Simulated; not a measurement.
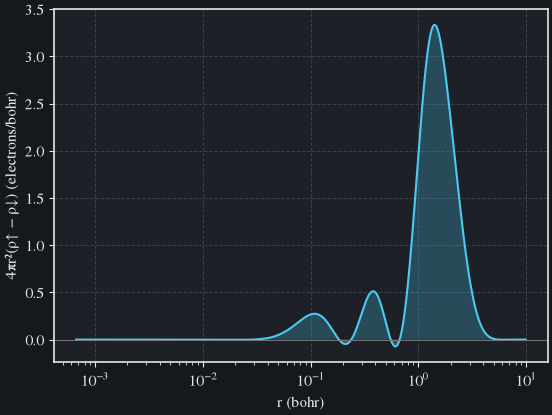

The radial spin density. The curve integrates to 5 unpaired electrons, held by 5d (+5). Its largest value, 3.33 electrons/bohr, lies near r = 1.4 bohr. Regions of the opposite sign hold 0.010 electrons in all, from the polarisation of filled shells.

**Re⁺: atomic calculation**

- system: the rhenium ion Re⁺ in the configuration [Xe] 4f14 5d5 6s1 (5d: 5 up, 0 down, 6s: 0.5 up, 0.5 down).
- method: scalar-relativistic Kohn-Sham, SCAN, spin-polarised, spherical densities, finite nucleus (the in-house radial solver)

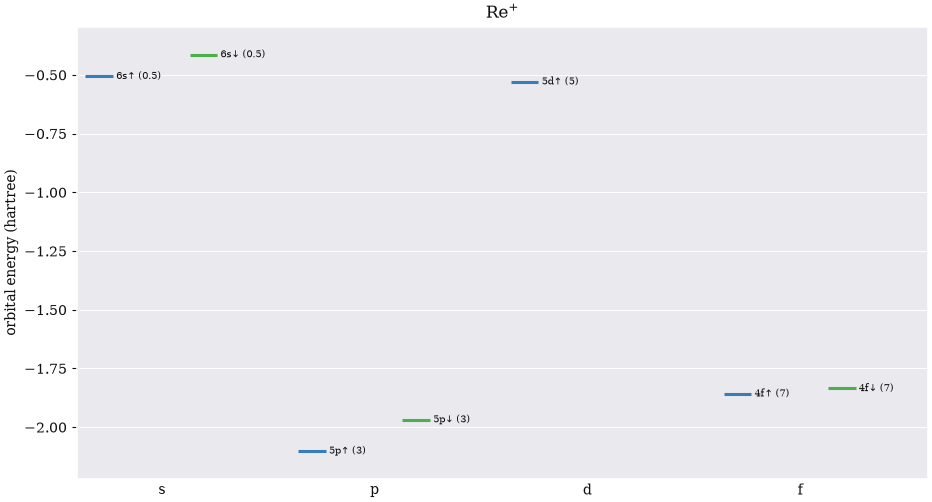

The outer levels are drawn (occupations in brackets, up spins at the left of each column and down spins at the right). The highest occupied level is 6s down at −0.413 hartree. The highest 5 occupied levels, from the top down, are 6s down (−0.413 hartree), 6s up (−0.505 hartree), 5d up (−0.528 hartree), 4f down (−1.83 hartree), 4f up (−1.86 hartree). The largest exchange splitting (down less up) among the shells drawn in both spins is that of 5p, 0.133 hartree.

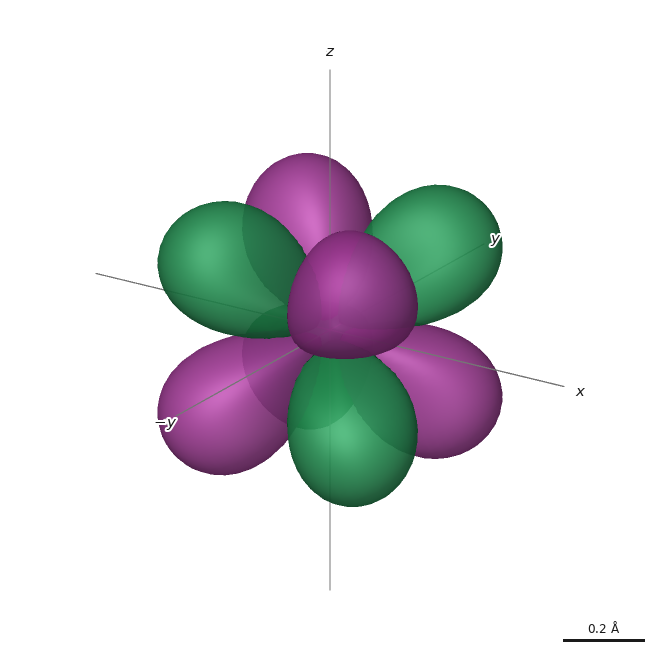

The 4f(xyz) orbital of up spin. The surface of constant |ψ| that holds about 80 % of the electron is drawn, green where ψ is positive and pink where it is negative. The radial function comes from the spherical calculation and is multiplied by a real spherical harmonic; the overall sign is chosen so that the largest lobe of P(r) is positive; at the scalar-relativistic level it is the large component. It has the three coordinate planes as nodes and no radial node. The maximum of P² lies at 0.417 bohr, ⟨r⟩ = 0.583 bohr, 90 % of the charge lies within 0.960 bohr, and the eigenvalue is −50.5 eV, with 7 electrons in the shell for this spin.

These pictures come from the run below.

## Input file
```
Z 75
configuration [Xe] 4f14 5d5 5d0 6s0.5 6s0.5
relativity scalar-relativistic
functional scan,scan
spin polarised
nucleus finite rms 5.3698 fm
c 137.035999084
```

Energies in input and log are in hartree, lengths in bohr (the nuclear radius in fm).

## Output
```
1s      1   1.0000       -2636.24116523
2s      1   1.0000        -458.28710416
2p      1   3.0000        -399.87320360
3s      1   1.0000        -106.74514339
3p      1   3.0000         -89.41336560
3d      1   5.0000         -69.72802203
4s      1   1.0000         -22.70428892
4p      1   3.0000         -16.99279367
4d      1   5.0000          -9.80184202
4f      1   7.0000          -1.85724464
5s      1   1.0000          -3.51465811
5p      1   3.0000          -2.10090323
5d      1   5.0000          -0.52849582
6s      1   0.5000          -0.50516748
1s      2   1.0000       -2636.24106097
2s      2   1.0000        -458.28049867
2p      2   3.0000        -399.86675911
3s      2   1.0000        -106.74325548
3p      2   3.0000         -89.41079555
3d      2   5.0000         -69.72230161
4s      2   1.0000         -22.69218592
4p      2   3.0000         -16.98116714
4d      2   5.0000          -9.78791495
4f      2   7.0000          -1.83467639
5s      2   1.0000          -3.40421583
5p      2   3.0000          -1.96760774
5d      2   0.0000          -0.38132315
6s      2   0.5000          -0.41287614
Etot -16691.759451626116
Ekin 18439.86009151476
Encl -41293.331048145184
Eh 6493.4087864162275
Exc -331.6972814119206
err 4.331993635456408e-06
it 39
```

## Orbitals

| orbital | occupation | energy (eV) | ⟨r⟩ (bohr) | outer maximum (bohr) |
| --- | --- | --- | --- | --- |
| 1s up | 1 | −71735.8 | 0.01804 | 0.0112 |
| 1s down | 1 | −71735.8 | 0.01804 | 0.0112 |
| 2s up | 1 | −12470.6 | 0.07618 | 0.0645 |
| 2s down | 1 | −12470.4 | 0.07618 | 0.0645 |
| 2p up | 3 | −10881.1 | 0.06834 | 0.0530 |
| 2p down | 3 | −10880.9 | 0.06834 | 0.0530 |
| 3s up | 1 | −2904.7 | 0.1972 | 0.182 |
| 3s down | 1 | −2904.6 | 0.1972 | 0.182 |
| 3p up | 3 | −2433.1 | 0.1978 | 0.180 |
| 3p down | 3 | −2433.0 | 0.1978 | 0.180 |
| 3d up | 5 | −1897.4 | 0.1794 | 0.147 |
| 3d down | 5 | −1897.2 | 0.1794 | 0.147 |
| 4s up | 1 | −617.815 | 0.4404 | 0.413 |
| 4s down | 1 | −617.486 | 0.4404 | 0.413 |
| 4p up | 3 | −462.397 | 0.4682 | 0.433 |
| 4p down | 3 | −462.081 | 0.4681 | 0.433 |
| 4d up | 5 | −266.722 | 0.5001 | 0.443 |
| 4d down | 5 | −266.343 | 0.4997 | 0.443 |
| 5s up | 1 | −95.639 | 1.042 | 0.938 |
| 5s down | 1 | −92.633 | 1.032 | 0.932 |
| 5p up | 3 | −57.168 | 1.213 | 1.07 |
| 5p down | 3 | −53.541 | 1.200 | 1.06 |
| 4f up | 7 | −50.538 | 0.5828 | 0.417 |
| 4f down | 7 | −49.924 | 0.5777 | 0.417 |
| 5d up | 5 | −14.381 | 1.823 | 1.41 |
| 6s up | 0.5 | −13.746 | 2.777 | 2.44 |
| 6s down | 0.5 | −11.235 | 3.043 | 2.62 |

## Slater integrals of the outer shells (hartree)

| integral | value |
| --- | --- |
| F0(6s,6s) | 0.3245 |
| F0(6s,5d) | 0.3743 |
| G2(6s,5d) | 0.1057 |
| F0(6s,4f) | 0.4246 |
| G3(6s,4f) | 0.0128 |
| F0(6s,5p) | 0.4009 |
| G1(6s,5p) | 0.0315 |
| F0(5d,5d) | 0.4980 |
| F2(5d,5d) | 0.2542 |
| F4(5d,5d) | 0.1663 |
| F0(5d,4f) | 0.6519 |
| F2(5d,4f) | 0.1441 |
| F4(5d,4f) | 0.0666 |
| G1(5d,4f) | 0.0529 |

## Results in brief

```tsv
quantity	value
outcome	converged
total energy	−16691.7595 hartree
kinetic energy	18439.8601 hartree
electron–nucleus energy	−41293.3310 hartree
Hartree energy	6493.4088 hartree
exchange–correlation energy	−331.697281 hartree
radius at density 0.001 e/bohr³	4.22 bohr
SCF iterations	39
hardware	1 CPU thread, shared host
wall time	0.85 s
```
